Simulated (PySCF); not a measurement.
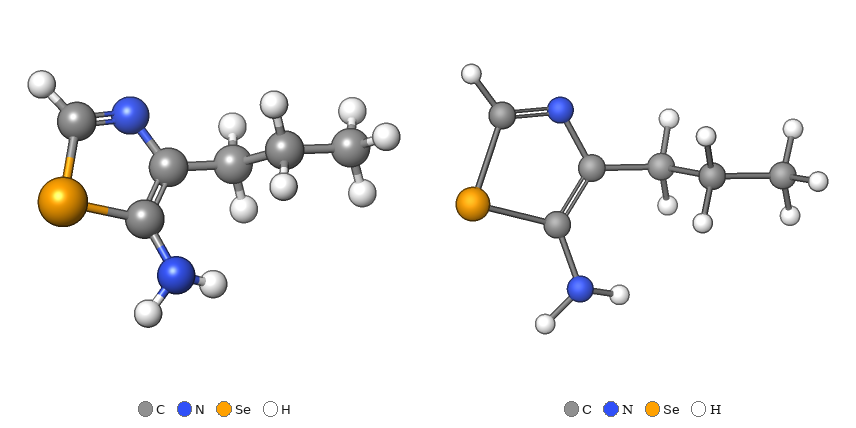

Two views of one molecule.

The geometry was computed by an optimisation with GFN2-xTB. No frequency run is at hand to confirm it as a minimum.

**Give the formula.**

C6H10N2Se, 19 atoms: 6 carbon, 10 hydrogen, 2 nitrogen and 1 selenium.

**Write the SMILES.**

CCCc1nc[se]c1N

**Give the symmetry (Schoenflies symbol).**

C1.

**How many bonds of each kind are drawn?**

8 C–H, 4 C–C, 3 C–N, 2 C–Se, 2 N–H.

The parts below concern this one geometry. Atoms keep their numbers from picture to picture.

Shape

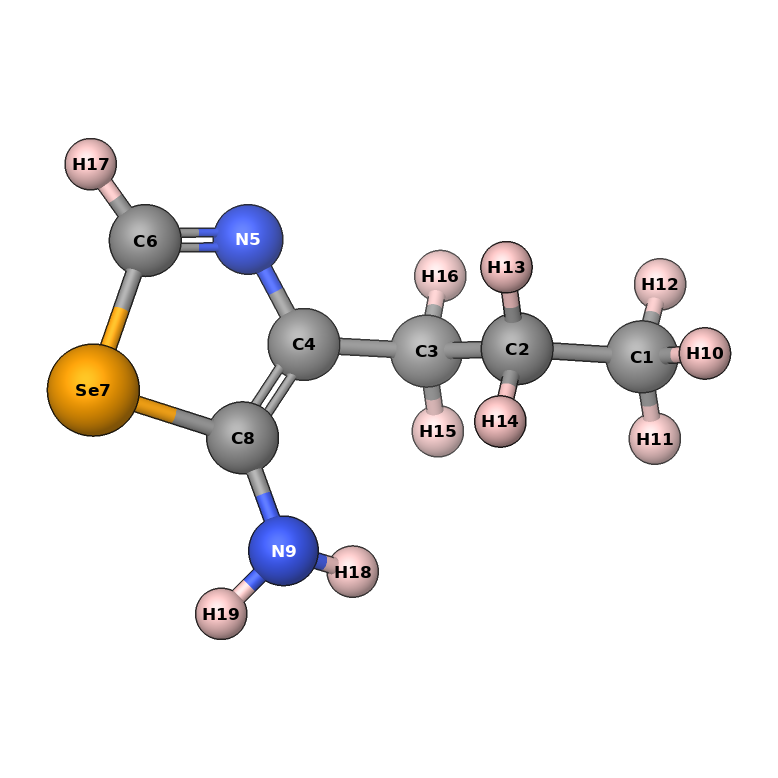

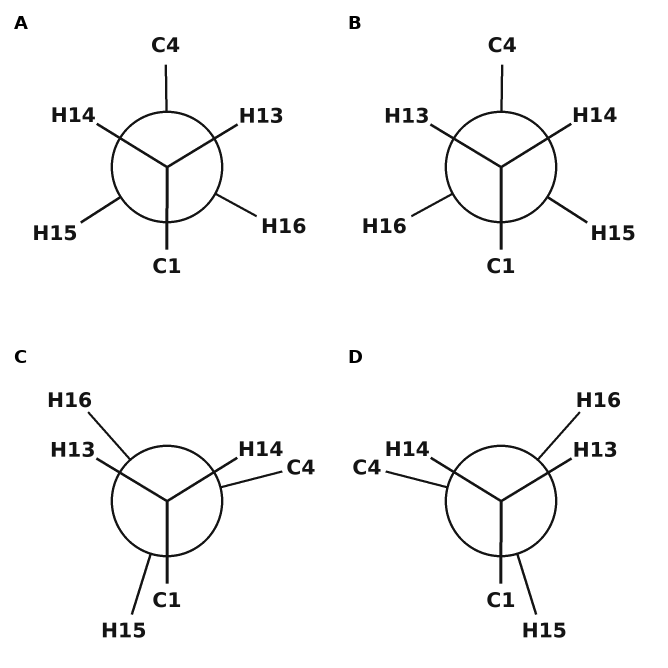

Depth is shown by fading: the farther an atom, the more it takes the colour of the background. Bonds that would overlap in a projection are set slightly apart. No frequency run is at hand to confirm it as a minimum.

**Which Newman projection shows the view along C2–C3, with C2 in front?**

A. The torsion angle C1–C2–C3–C4 is 179°, antiperiplanar (anti).

NMR shielding

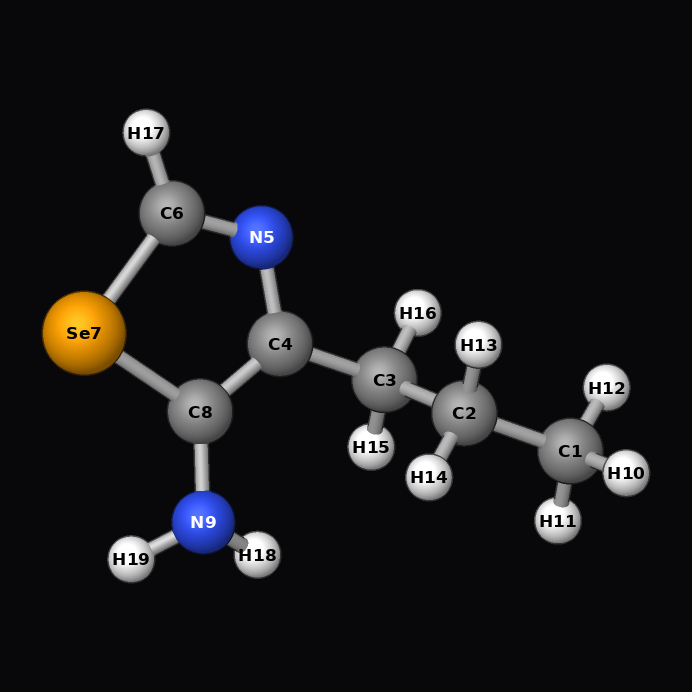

No frequency run is at hand to confirm it as a minimum. Method: GIAO PBE0/pcSseg-1 NMR shielding, non-relativistic, gas phase (PySCF 2.14.0). Principal shieldings σ11 ≤ σ22 ≤ σ33, span Ω = σ33 − σ11, skew κ = 3(σiso − σ22)/Ω.

Give the shielding tensors of the C atoms.

```json
{"atom": "C1", "σ11": "159.6", "σ22": "162.1", "σ33": "187.6", "σiso": "169.8", "Ω": "28.1", "κ": "0.82"}
{"atom": "C2", "σ11": "145.9", "σ22": "163.2", "σ33": "173.8", "σiso": "161.0", "Ω": "27.9", "κ": "−0.24"}
{"atom": "C3", "σ11": "128.9", "σ22": "153.6", "σ33": "169.6", "σiso": "150.7", "Ω": "40.6", "κ": "−0.22"}
{"atom": "C4", "σ11": "1.3", "σ22": "51.2", "σ33": "101.5", "σiso": "51.3", "Ω": "100.2", "κ": "0.00"}
{"atom": "C6", "σ11": "−34.6", "σ22": "61.3", "σ33": "98.2", "σiso": "41.6", "Ω": "132.8", "κ": "−0.45"}
{"atom": "C8", "σ11": "−37.0", "σ22": "19.6", "σ33": "92.9", "σiso": "25.2", "Ω": "129.9", "κ": "0.13"}
```

Shieldings and span in ppm.

Electronic properties

No frequency run is at hand to confirm it as a minimum. Properties computed with PBE0/pcSseg-1, gas phase (PySCF 2.14.0).

**Estimate the HOMO energy (Kohn–Sham orbital).**

−5.80 eV.

**Give the dipole moment at this level.**

2.57 D.

**Estimate the LUMO energy (Kohn–Sham orbital).**

−0.42 eV.

Bond orders

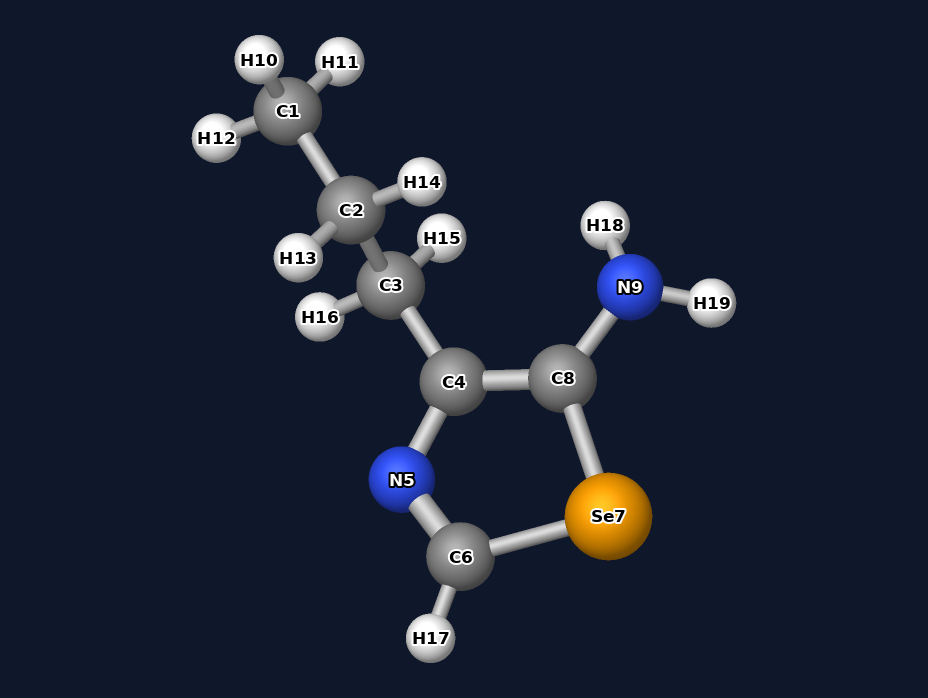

The thickness of each stick grows with its Mayer bond order. No frequency run is at hand to confirm it as a minimum. Level of theory: PBE0/pcSseg-1 (PySCF 2.14.0).

**Which bond between heavy atoms has the highest Mayer bond order?**

N5–C6, 1.73, at a length of 1.270 Å.

List the Mayer bond orders of C1–C2, C2–C3, C3–C4, C4–N5, C4–C8, N5–C6, C6–Se7, Se7–C8, C8–N9 (bonds between heavy atoms, one of each equivalent set).

```json
{"bond": "C1–C2", "Mayer order": "1.06", "length (Å)": "1.523"}
{"bond": "C2–C3", "Mayer order": "1.01", "length (Å)": "1.533"}
{"bond": "C3–C4", "Mayer order": "1.07", "length (Å)": "1.497"}
{"bond": "C4–N5", "Mayer order": "1.27", "length (Å)": "1.355"}
{"bond": "C4–C8", "Mayer order": "1.36", "length (Å)": "1.374"}
{"bond": "N5–C6", "Mayer order": "1.73", "length (Å)": "1.270"}
{"bond": "C6–Se7", "Mayer order": "1.07", "length (Å)": "1.904"}
{"bond": "Se7–C8", "Mayer order": "1.19", "length (Å)": "1.885"}
{"bond": "C8–N9", "Mayer order": "1.14", "length (Å)": "1.380"}
```

The geometry is semi-empirical. Around Se such bond lengths and angles can be off by a tenth of an ångström or more and by several degrees, and values that hang on the shape move with them.

Timing: the PBE0/pcSseg-1 NMR shielding run behind this (19 atoms in its input) needed 51 s of wall time on one thread (processor not recorded).
